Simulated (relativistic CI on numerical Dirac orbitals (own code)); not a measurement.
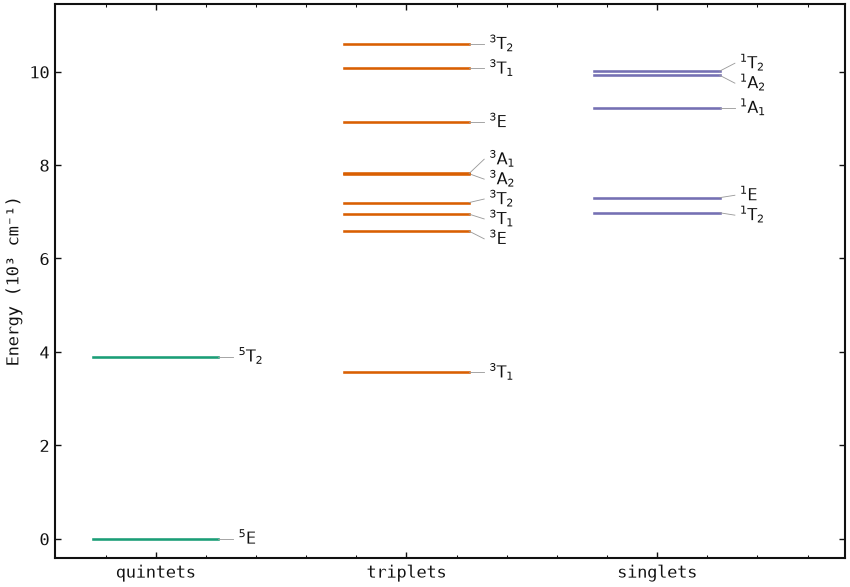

Terms of d⁴ with B = 300 and C = 1,280 cm⁻¹ in a field of Oh symmetry with 10Dq = 3,900 cm⁻¹. Parametric ligand-field model of a d shell (Racah B and C, crystal field, no spin-orbit coupling), computed by exact diagonalisation.

Q: What absorption bands follow from this ladder?

A: The ground term is ⁵E, high spin, with 1.0 electrons in the e pair. Lowest spin-allowed bands: ⁵T₂ at 3,900 cm⁻¹. Lowest spin-forbidden terms: ³T₁ at 3,560 cm⁻¹ and ³E at 6,580 cm⁻¹.
